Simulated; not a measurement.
# Magnetoresistance across the layers: Pt(100) / 4 Fe(100) / 4 Pt(100) / 4 Fe(100) / Pt(100), part 3 of 3

Aim: conductance with parallel and antiparallel films against the spacer's thickness, first Pt(100) / 4 Fe(100) / 4 Pt(100) / 4 Fe(100) / Pt(100).

unnamed code; plane-wave DFT, PBE, PAW files, collinear spin; ballistic transport by layer matching (Landauer), zero bias; PAW set soft_1.

So far, junction conductance per cell (G₀): step 2 (parallel, 4-layer spacer) 0.484; step 3 (other starting moments, alignment antiparallel) 0.246; step 6 (22 atoms, spacer layers 5) 0.458; step 7 (22 atoms, spacer layers 5, alignment antiparallel) 0.243.

## Step 10: Parallel, 6-layer spacer, spacer layers 6

The spacer grows to 6 layers, parallel moments first.

This step: plane-wave DFT, PBE, PAW files, collinear spin; ballistic transport by layer matching (Landauer), zero bias; PAW set soft_1.

System of this step: Pt(100) / 4 Fe(100) / 6 Pt(100) / 4 Fe(100) / Pt(100). The cell holds 22 atoms: 14 Pt and 8 Fe. Its edges and angles: a = 2.773 Å, b = 2.773 Å, c = 39.704 Å, α = 90.0°, β = 90.0°, γ = 90.0°. It derives from Pt and Fe. Regions: lead, 8 atoms (8 Pt); films, 14 atoms (8 Fe and 6 Pt). The structure is stacked along c, and the current runs across the ab planes.

The input, input.yaml:

```yaml
crystal:
  lattice:
    - [2.7731313745, 0.0, 0.0]
    - [0.0, 2.7731313745, 0.0]
    - [0.0, 0.0, 39.7036959416]
  atoms:
    - { symbol: Pt, position: [0.0, 0.0, 0.0246941746] }
    - { symbol: Pt, position: [0.5, 0.5, 0.0740825238] }
    - { symbol: Pt, position: [0.0, 0.0, 0.123470873] }
    - { symbol: Pt, position: [0.5, 0.5, 0.1728592222] }
    - { symbol: Fe, position: [0.0, 0.0, 0.2168385913], spin: 3.0 }
    - { symbol: Fe, position: [0.5, 0.5, 0.2554089802], spin: 3.0 }
    - { symbol: Fe, position: [0.0, 0.0, 0.293979369], spin: 3.0 }
    - { symbol: Fe, position: [0.5, 0.5, 0.3325497579], spin: 3.0 }
    - { symbol: Pt, position: [0.0, 0.0, 0.376529127] }
    - { symbol: Pt, position: [0.5, 0.5, 0.4259174762] }
    - { symbol: Pt, position: [0.0, 0.0, 0.4753058254] }
    - { symbol: Pt, position: [0.5, 0.5, 0.5246941746] }
    - { symbol: Pt, position: [0.0, 0.0, 0.5740825238] }
    - { symbol: Pt, position: [0.5, 0.5, 0.623470873] }
    - { symbol: Fe, position: [0.0, 0.0, 0.6674502421], spin: 3.0 }
    - { symbol: Fe, position: [0.5, 0.5, 0.706020631], spin: 3.0 }
    - { symbol: Fe, position: [0.0, 0.0, 0.7445910198], spin: 3.0 }
    - { symbol: Fe, position: [0.5, 0.5, 0.7831614087], spin: 3.0 }
    - { symbol: Pt, position: [0.0, 0.0, 0.8271407778] }
    - { symbol: Pt, position: [0.5, 0.5, 0.876529127] }
    - { symbol: Pt, position: [0.0, 0.0, 0.9259174762] }
    - { symbol: Pt, position: [0.5, 0.5, 0.9753058254] }
magnetization:
  spin_polarized: true
kpoints:
  mp_grid: { grid: [15, 15, 1] }
hamiltonian:
  xc: pbe
  pseudopotentials: { kind: paw, paw: { folder: soft_1 } }
scf:
  occupations: { method: fermi_dirac, width: 0.05 }
output:
  transmission:
    leads: [[0, 1]]
    kmesh: [22, 22]
    e_range: [-0.27, 0.27]
    de: 0.036
  write_potential: true
  write_density: true
  volumetric_format: npy
```

Command:

```
> dft run input.yaml --threads 8 --pin off --max-ram 15360MiB --backend cpu --events-out ev --progress --plain --runs-dir out
```

Numbers of over 12 decimals in the logs are rounded to 6 here.

The program printed:

```text
[...]
Crystal: 22 atoms, lattice volume = 305.332 Å³
Basis set: ecut = 420 eV, 6081 PW (Γ)
Bands: 243, of which v1, the nominal top of the filled ones, is band 190 counted from 1 (189 counted from 0)
Symmetry: 16 space group operations
[...]
k-points: 36 of 225
[...]
Starting moments: Σ|m| = 24 μB on 8 of 22 sites
[...]
points     : 78, standing for a mesh of 22 x 22
[...]
filled         : 17.0 meV over the level at which it is neutral
    channels       : 1.969008e0 up, 1.969008e0 down
[...]
slowest decay  : 0.0264 /Å at (0.4545, 0.4091)
  junction   : crystal 0 to crystal 0, 0.70 to 38.44 Å
    transmission   : 6.923917e-1 up, 1.814074e-1 down
[...]
resistance     : 1.5637e-3 Ω µm² beyond half of each lead's own
[key lines of the parts left out:]
SCF converged after 22 iterations
Magnetization: 22.3666 μB (201.1833 up, 178.8167 down)
Free energy (F): -211190.424188 eV
Fermi energy:    21.719344 eV
```

It took 5.5 min on 8 threads of Intel Xeon at 2.70GHz, shared host; peak memory 5.2 GiB; 33 min of CPU time.

This step gave:

- free energy: -211190.4242 eV
- energy at zero smearing: -211190.3050 eV
- magnetization: 22.37 μB
- absolute magnetization: 23.46 μB
- step of the lead's potential: 18.1 meV
- ballistic conductance of the lead: 2.06e15 S/m²
- estimated errors of the lead's conductance: 0, 7.5, 3.4 % (band edges, k-mesh, distance from neutral)
- lead conductance per cell: 2.049 G₀
- conductance of the junction: 4.45e14 S/m²
- junction conductance per cell: 0.4419 G₀
- estimated errors of the junction's conductance: 0.2, 1.4, 10.8, 238.3, 1 % (energy step, band edges, k-mesh, leads' steps, distance from neutral)
- area resistance that the stack adds (contact term taken off, spin by spin): 1.564 fΩ m²

Per spin. Table of transmission, zone mean by energy, zero at the Fermi level:

```csv
energy (eV),T up,T down
-0.270,1.14,0.168
-0.234,1.08,0.192
-0.198,0.963,0.184
-0.162,0.880,0.194
-0.126,0.825,0.179
-0.090,0.755,0.209
-0.054,0.686,0.188
-0.018,0.697,0.178
0.018,0.692,0.181
0.054,0.661,0.153
0.090,0.669,0.210
0.126,0.665,0.234
0.162,0.659,0.185
0.198,0.675,0.227
0.234,0.701,0.220
0.270,0.678,0.222
```

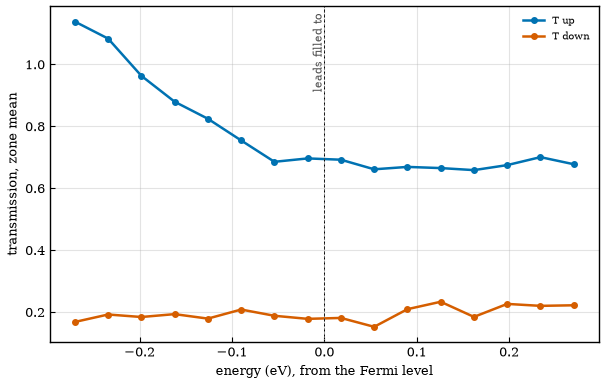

Transmission, zone mean, plotted against energy.

The conductance of the junction is 4.5e14 S/m², 1.8 times the 2.4e14 S/m² of the last finished run. The estimate from the leads' steps, 238 %, is larger still.

## Step 11: Antiparallel, 6-layer spacer, spacer layers 6, alignment antiparallel

The second film's moments are reversed.

Edit input.yaml of step 10 so:

```diff
@@ -20,6 +20,6 @@
     - { symbol: Pt, position: [0.5, 0.5, 0.623470873] }
-    - { symbol: Fe, position: [0.0, 0.0, 0.6674502421], spin: 3.0 }
-    - { symbol: Fe, position: [0.5, 0.5, 0.706020631], spin: 3.0 }
-    - { symbol: Fe, position: [0.0, 0.0, 0.7445910198], spin: 3.0 }
-    - { symbol: Fe, position: [0.5, 0.5, 0.7831614087], spin: 3.0 }
+    - { symbol: Fe, position: [0.0, 0.0, 0.6674502421], spin: -3.0 }
+    - { symbol: Fe, position: [0.5, 0.5, 0.706020631], spin: -3.0 }
+    - { symbol: Fe, position: [0.0, 0.0, 0.7445910198], spin: -3.0 }
+    - { symbol: Fe, position: [0.5, 0.5, 0.7831614087], spin: -3.0 }
     - { symbol: Pt, position: [0.0, 0.0, 0.8271407778] }
```

The program printed:

```text
[...]
Crystal: 22 atoms, lattice volume = 305.332 Å³
Basis set: ecut = 420 eV, 6081 PW (Γ)
Bands: 243, of which v1, the nominal top of the filled ones, is band 190 counted from 1 (189 counted from 0)
Symmetry: 8 space group operations
[...]
k-points: 36 of 225
[...]
Starting moments: Σ|m| = 24 μB on 8 of 22 sites
[...]
points     : 78, standing for a mesh of 22 x 22
[...]
filled         : 13.6 meV over the level at which it is neutral
    channels       : 1.969008e0 up, 1.969008e0 down
[...]
slowest decay  : 0.0261 /Å at (0.4545, 0.4091)
  junction   : crystal 0 to crystal 0, 0.70 to 38.44 Å
    transmission   : 2.395884e-1 up, 2.395955e-1 down
[...]
resistance     : 3.4628e-3 Ω µm² beyond half of each lead's own
[key lines of the parts left out:]
SCF converged after 22 iterations
Magnetization: -0.0000 μB (190.0000 up, 190.0000 down)
Free energy (F): -211190.428459 eV
Fermi energy:    21.718990 eV
```

It took 7.8 min on 8 threads; peak memory 5.4 GiB.

This step gave:

```
free energy                                                                : -211190.4285 eV
energy at zero smearing                                                    : -211190.3115 eV
absolute magnetization                                                     : 23.45 μB
step of the lead's potential                                               : 16.6 meV
ballistic conductance of the lead                                          : 2.08e15 S/m²
estimated errors of the lead's conductance                                 : 0, 7.4, 2.7 % (band edges, k-mesh, distance from neutral)
lead conductance per cell                                                  : 2.063 G₀
conductance of the junction                                                : 2.54e14 S/m²
junction conductance per cell                                              : 0.2517 G₀
estimated errors of the junction's conductance                             : 0.1, 0.2, 10.8, 32.3, 1.5 % (energy step, band edges, k-mesh, leads' steps, distance from neutral)
area resistance that the stack adds (contact term taken off, spin by spin) : 3.463 fΩ m²
```

Per spin. Table of transmission, zone mean by energy, zero at the Fermi level:

```csv
energy (eV),T up,T down
-0.270,0.199,0.198
-0.234,0.222,0.223
-0.198,0.221,0.221
-0.162,0.263,0.263
-0.126,0.266,0.266
-0.090,0.307,0.307
-0.054,0.278,0.277
-0.018,0.239,0.239
0.018,0.240,0.240
0.054,0.246,0.246
0.090,0.257,0.257
0.126,0.264,0.264
0.162,0.245,0.246
0.198,0.253,0.253
0.234,0.237,0.237
0.270,0.229,0.229
```

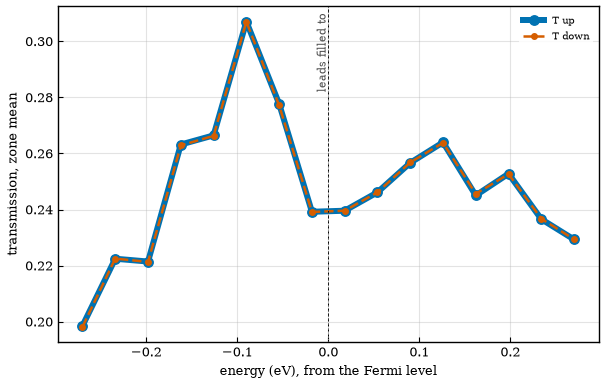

Transmission, zone mean against energy.

The conductance of the junction is 2.5e14 S/m², 43 % under the 4.5e14 S/m² of the last finished run.

## Step 12: Cost and result by level

Times are for 8 threads of Intel Xeon at 2.70GHz, shared host. The series side by side:

```csv
no.,spacer layers,alignment,conductance of the junction (S/m²),magnetization (μB),time,memory (GiB)
1,4,parallel,4.88e14,22.23,4.3 min,4.4
2,4,antiparallel,2.48e14,-2.19e-6,5.7 min,4.6
3,5,parallel,4.61e14,22.18,5.8 min,5.2
4,5,antiparallel,2.45e14,-3.23e-6,7.5 min,5.5
5,6,parallel,4.45e14,22.37,5.5 min,5.2
6,6,antiparallel,2.54e14,-6.67e-8,7.8 min,5.4
```

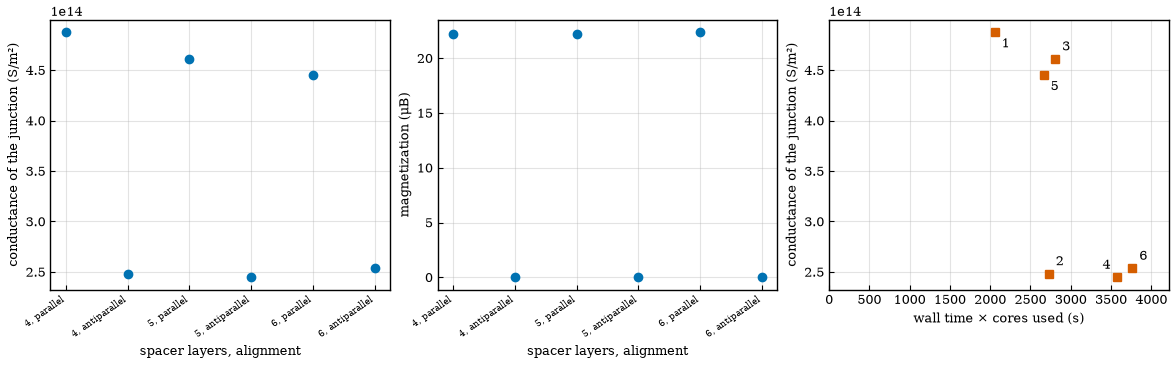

The series as plots; the last panel sets the first result against cost, with the runs numbered as in the table.

## Step 13: Magnetoresistance, 6-layer spacer

This step: plane-wave DFT, PBE, PAW files, collinear spin; ballistic transport by layer matching (Landauer), zero bias; (parallel - antiparallel) / antiparallel conductance; PAW set soft_1.

This step gave:

```
parallel          : 4.45e14
antiparallel      : 2.54e14
magnetoresistance : 75.58 %
```

Parallel films pass 0.445 and antiparallel ones 0.254×10¹⁵ S/m², a magnetoresistance of 76 %: one spin passes both films easily only when they are parallel.

## Step 14: Coupling energy, 6-layer spacer

This step: plane-wave DFT, PBE, PAW files, collinear spin; ballistic transport by layer matching (Landauer), zero bias; (E parallel - E antiparallel) / 2A, printed in mJ/m^2; PAW set soft_1.

Numbers from this step:

* E parallel less E antiparallel: 0.006572 eV
* coupling of the two films: 6.846 mJ/m²

The antiparallel state lies lower, by 6.6 meV per cell.

## Step 15: Magnetoresistance against the spacer

This step: plane-wave DFT, PBE, PAW files, collinear spin; ballistic transport by layer matching (Landauer), zero bias; against the spacer's thickness; PAW set soft_1.

Magnetoresistance against spacer:

```csv
spacer (layers),magnetoresistance (%)
4.000,96.4
5.000,88.5
6.000,75.6
```

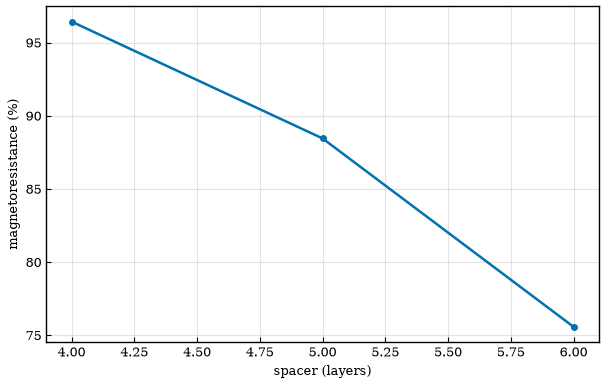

Magnetoresistance, plotted against spacer.

## Step 16: Coupling against the spacer

The coupling of the two films by spacer:

```csv
spacer (layers),coupling of the two films (mJ/m²)
4.000,-1.65
5.000,-9.75
6.000,6.85
```

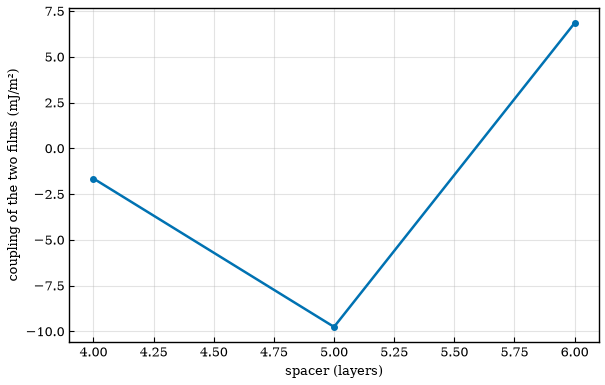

Coupling of the two films, plotted against spacer.

## Step 17: Results

- magnetoresistance, 4 spacer layers: 96.4 %
- magnetoresistance, 5 spacer layers: 88.5 %
- magnetoresistance, 6 spacer layers: 75.6 %
- E parallel less E antiparallel, 4 spacer layers: -1.58 meV
- E parallel less E antiparallel, 5 spacer layers: -9.36 meV
- E parallel less E antiparallel, 6 spacer layers: 6.57 meV

In words: The ballistic magnetoresistance lies between 76 and 96 % over these spacers. The energy difference changes sign 1 time along the series. Oscillations are known from such multilayers, but so few spacers, one k-point along the stack and the coupling across the lead don't show one. The cell repeats, so the films also couple across the lead, and with one k-point along the stack and this mesh differences under about 1 meV aren't converged. Interfaces are ideal and not relaxed. Spin-orbit coupling is left out, which matters for Pt. One magnetic start was tried for each arrangement, and the two spins conduct in parallel without mixing. The program's error estimates for the conductances, leads' steps apart, run from 8.2 to 11 %. The program's estimate of the error from the leads' steps alone runs to 2723 %, although the steps are small; only longer leads would test it. Fe(100) is compressed by 3.3 % in plane to fit Pt(100), at its own atomic volume.

[Logs are printed without paths, hosts, clocks, repeated set-up lines and the standing remarks that a program may print on its own settings, such as how far it seeks lower states.]

[Hosts, paths, dates, database ids (printed as entryN), source tags and the programs' standing remarks are cut or masked in the printed files.]
